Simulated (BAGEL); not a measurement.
# CH4FOSi (SMILES [CH2][SiH](O)F): UHF/3-21G (density fitting with qzvpp-jkfit)

What is the energy change on altering one bond length of CH4FOSi at UHF/3-21G (density fitting with qzvpp-jkfit)? 

The calculation is run with BAGEL 1.2.2.

2 further runs of the same task are left out: 2 set aside as unsound or not needed. Runs told in other sessions of the task aren't counted.

### Step 1. The molecule

The species is CH4FOSi (8 atoms), meant as a doublet with charge 0. As SMILES, `[CH2][SiH](O)F`. The coordinates come from a PBE0-D4/def2-TZVP relaxation. This is one conformer, not always the lowest.

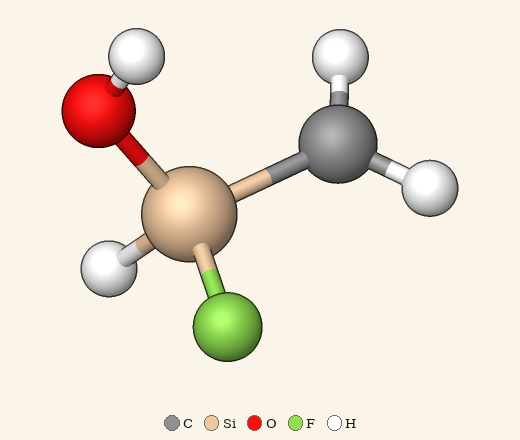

Viewed from a chosen angle; carbon grey, silicon light orange, oxygen red, fluorine green, hydrogen white.

### Step 2. The energy at UHF/3-21G (density fitting with qzvpp-jkfit)

Input file input.json:

```json
{ "bagel": [

{
  "title": "molecule",
  "basis": "3-21g",
  "df_basis": "qzvpp-jkfit",
  "angstrom": true,
  "geometry": [
    { "atom": "C", "xyz": [      -1.137900,       0.500400,       0.212700 ] },
    { "atom": "Si", "xyz": [       0.368300,      -0.275300,      -0.483200 ] },
    { "atom": "O", "xyz": [       1.355200,      -0.875000,       0.671700 ] },
    { "atom": "F", "xyz": [       1.114500,       0.855100,      -1.332300 ] },
    { "atom": "H", "xyz": [      -1.496300,       1.474500,      -0.105100 ] },
    { "atom": "H", "xyz": [      -1.767700,      -0.003400,       0.939800 ] },
    { "atom": "H", "xyz": [       0.102300,      -1.410300,      -1.389200 ] },
    { "atom": "H", "xyz": [       1.553900,      -0.323300,       1.429800 ] }
  ]
},

{
  "title": "uhf",
  "nopen": 1
},

{
  "title": "print",
  "file": "orbitals.molden",
  "orbitals": true
}

]}
```

Run with:

```
$ BAGEL_NUM_THREADS=1 BAGEL input.json > input.out
```

Log:

```text
* using 1 threads per process

  ===============================================================
  ===============================================================

  *** Geometry ***

  { "atom" : "C", "xyz" : [     -2.150319,      0.945619,      0.401945 ] },
  { "atom" : "Si", "xyz" : [      0.695986,     -0.520242,     -0.913116 ] },
  { "atom" : "O", "xyz" : [      2.560957,     -1.653510,      1.269329 ] },
  { "atom" : "F", "xyz" : [      2.106100,      1.615905,     -2.517682 ] },
  { "atom" : "H", "xyz" : [     -2.827597,      2.786401,     -0.198610 ] },
  { "atom" : "H", "xyz" : [     -3.340469,     -0.006425,      1.775965 ] },
  { "atom" : "H", "xyz" : [      0.193319,     -2.665081,     -2.625208 ] },
  { "atom" : "H", "xyz" : [      2.936445,     -0.610948,      2.701930 ] },

  Number of auxiliary basis functions:      429

  Since a DF basis is specified, we compute 2- and 3-index integrals:
    o Being stored without compression. Storage requirement is 0.008 GB

  Number of basis functions:       48
  Number of electrons      :       41

    * METHOD: MOLECULE                             0.12

  *** Open-shell HF ***

  === Nuclear Repulsion ===
   173.8207859675

      * DIIS with orbital gradients will be used.

  === UHF iteration (3-21g) ===
      0       -500.63371996          0.05950775           0.05
      1       -500.75863524          0.03297082           0.05
      2       -500.78867418          0.01884431           0.05
      3       -500.80213018          0.00091904           0.06
      4       -500.80239113          0.00036071           0.06
      5       -500.80245293          0.00015793           0.06
      6       -500.80248508          0.00007378           0.06
      7       -500.80249361          0.00003049           0.06
      8       -500.80249490          0.00000936           0.06
      9       -500.80249503          0.00000262           0.06
     10       -500.80249504          0.00000096           0.06
     11       -500.80249504          0.00000041           0.06
     12       -500.80249504          0.00000018           0.06
     13       -500.80249504          0.00000007           0.06
     14       -500.80249504          0.00000003           0.05
     15       -500.80249504          0.00000001           0.06
     16       -500.80249504          0.00000000           0.06
    * SCF iteration converged.

    * S^2 (UHF) is 0.7601

    * Permanent dipole moment:
           (    0.704039,    -0.311210,    -0.781527) a.u.

    * METHOD: UHF                                  1.06

    * METHOD: PRINT                                0.00

  ===============================================================
```

Wall time 1.4 s (1 thread of Arm Neoverse V2, shared host); peak memory 0.082 GiB.

### Step 3. The distorted shape

Input file input.json:

```json
{ "bagel" : [

{
  "title" : "molecule",
  "basis" : "3-21g",
  "df_basis" : "qzvpp-jkfit",
  "angstrom" : true,
  "geometry" : [
    { "atom" : "C", "xyz" : [   -1.363831,    0.616756,    0.317086 ] },
    { "atom" : "Si", "xyz" : [    0.368300,   -0.275300,   -0.483200 ] },
    { "atom" : "O", "xyz" : [    1.355200,   -0.875000,    0.671700 ] },
    { "atom" : "F", "xyz" : [    1.114500,    0.855100,   -1.332300 ] },
    { "atom" : "H", "xyz" : [   -1.722231,    1.590856,   -0.000714 ] },
    { "atom" : "H", "xyz" : [   -1.993631,    0.112956,    1.044186 ] },
    { "atom" : "H", "xyz" : [    0.102300,   -1.410300,   -1.389200 ] },
    { "atom" : "H", "xyz" : [    1.553900,   -0.323300,    1.429800 ] }
  ]
},
{
  "title" : "uhf",
  "nopen" : 1
},
{
  "title" : "print",
  "file" : "orbitals.molden",
  "orbitals" : true
}

]}
```

Run with:

```
$ BAGEL_NUM_THREADS=1 BAGEL input.json > input.out
```

Log:

```text
* using 1 threads per process

  ===============================================================
  ===============================================================

  *** Geometry ***

  { "atom" : "C", "xyz" : [     -2.577267,      1.165500,      0.599206 ] },
  { "atom" : "Si", "xyz" : [      0.695986,     -0.520242,     -0.913116 ] },
  { "atom" : "O", "xyz" : [      2.560957,     -1.653510,      1.269329 ] },
  { "atom" : "F", "xyz" : [      2.106100,      1.615905,     -2.517682 ] },
  { "atom" : "H", "xyz" : [     -3.254545,      3.006282,     -0.001349 ] },
  { "atom" : "H", "xyz" : [     -3.767417,      0.213456,      1.973226 ] },
  { "atom" : "H", "xyz" : [      0.193319,     -2.665081,     -2.625208 ] },
  { "atom" : "H", "xyz" : [      2.936445,     -0.610948,      2.701930 ] },

  Number of auxiliary basis functions:      429

  Since a DF basis is specified, we compute 2- and 3-index integrals:
    o Being stored without compression. Storage requirement is 0.008 GB

  Number of basis functions:       48
  Number of electrons      :       41

    * METHOD: MOLECULE                             0.12

  *** Open-shell HF ***

  === Nuclear Repulsion ===
   168.1050561933

      * DIIS with orbital gradients will be used.

  === UHF iteration (3-21g) ===
      0       -500.61689196          0.05971996           0.06
      1       -500.74064972          0.03307214           0.06
      2       -500.77086924          0.01902079           0.06
      3       -500.78452310          0.00095207           0.06
      4       -500.78487148          0.00036831           0.06
      5       -500.78497780          0.00014109           0.06
      6       -500.78503906          0.00006832           0.05
      7       -500.78506118          0.00003073           0.05
      8       -500.78507009          0.00001046           0.05
      9       -500.78507212          0.00000321           0.06
     10       -500.78507245          0.00000152           0.06
     11       -500.78507251          0.00000096           0.06
     12       -500.78507254          0.00000058           0.06
     13       -500.78507255          0.00000022           0.06
     14       -500.78507255          0.00000007           0.06
     15       -500.78507255          0.00000003           0.06
     16       -500.78507255          0.00000002           0.06
     17       -500.78507255          0.00000001           0.06
    * SCF iteration converged.

    * S^2 (UHF) is 0.7671

    * Permanent dipole moment:
           (    0.511949,    -0.204209,    -0.700338) a.u.

    * METHOD: UHF                                  1.13

    * METHOD: PRINT                                0.00

  ===============================================================
```

It took 1.4 s on 1 thread of Arm Neoverse V2, shared host; peak memory 0.082 GiB.

### Step 4. Summary of results

Level: UHF/3-21G (density fitting with qzvpp-jkfit).

| quantity | value |
| --- | --- |
| first shape: total energy | -500.80250 Eh |
| first shape: dipole moment | 2.79 D |
| first shape: ⟨S²⟩ | 0.760 |
| distorted shape: total energy | -500.78507 Eh |
| distorted shape: dipole moment | 2.27 D |
| distorted shape: ⟨S²⟩ | 0.767 |
| energy change with the C1–Si2 bond stretched from 1.832 to 2.106 Å | 0.474 eV |

**Reading.** With the C1–Si2 bond stretched from 1.832 to 2.106 Å the energy rises by 0.47 eV (10.9 kcal/mol). The first shape isn't relaxed at this level, so the change isn't measured from a minimum.
